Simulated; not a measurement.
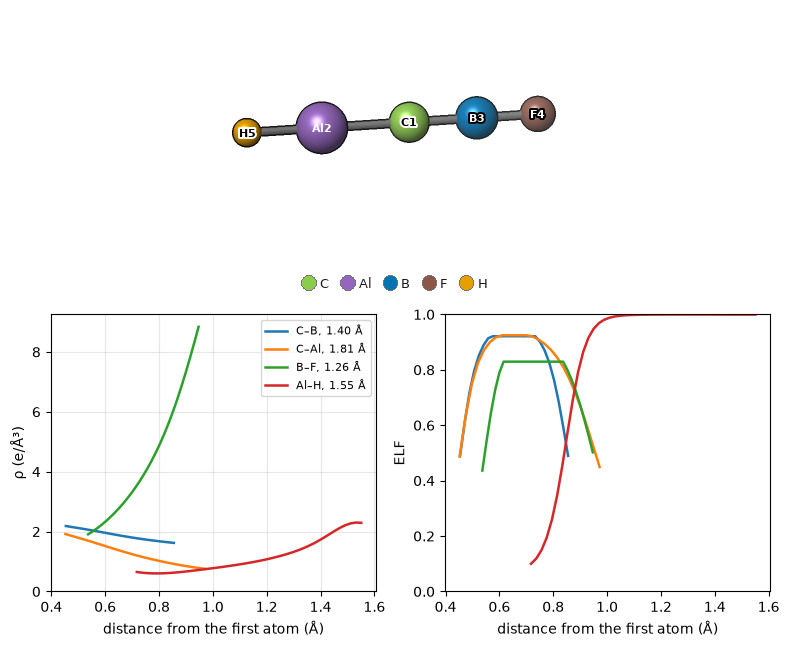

Figure 1: CHAlBF (SMILES F/B=[C]\[AlH+]) (charge +1, doublet). Electron density and ELF along straight lines between neighbouring atoms. The curves leave out the atomic cores. The structure is drawn too.

Geometry: B3LYP/6-31G*.

Level of theory: isolated molecule in a Gaussian basis; Kohn-Sham density functional theory, functional PBE0.

The calculation's input:

```
crystal:
  periodic: [false, false, false]
  atoms:
    - symbol: C
      position_ang: [0.000000, 0.000000, -0.222871]
    - symbol: Al
      position_ang: [0.000000, 0.000000, 1.586157]
    - symbol: B
      position_ang: [0.000000, 0.000000, -1.619020]
    - symbol: F
      position_ang: [0.000000, 0.000000, -2.881698]
    - symbol: H
      position_ang: [0.000000, 0.000000, 3.137432]
basis:
  gaussian:
    orbitals: def2-TZVPD
total_charge: 1
magnetization:
  spin_polarized: true
  initial_magnetization: 1
hamiltonian:
  xc: {name: PBE0}
output: {forces: true, orbitals: {seedname: orbitals}}
```

Launched as:

```sh
dft run input.yaml --threads 1 --pin off --max-ram 2610MiB --events-out events.jsonl --progress --plain --runs-dir runs
```

### What can be read from the curves?

C–B (1.40 Å): the density is about 1.8 e/Å³ at the midpoint; the ELF peaks at about 0.90 between the atoms (a covalent bond).
C–Al (1.81 Å): ρ is about 0.84 e/Å³ halfway; the ELF peaks at about 0.90 in the valence shell of C, 0.6 Å from its nucleus, and is about 0.65 at the midpoint.
B–F (1.26 Å): ρ is about 2.6 e/Å³ halfway; the ELF peaks at about 0.85 between the atoms: a polar covalent bond.
Al–H (1.55 Å): ρ is about 0.61 e/Å³ halfway; the ELF climbs to about 1 towards the hydrogen.

The run behind this (5 atoms in its input) took 10 s on one thread of Intel Xeon 6975P-C (Granite Rapids). The host was shared, and the program was a development build.
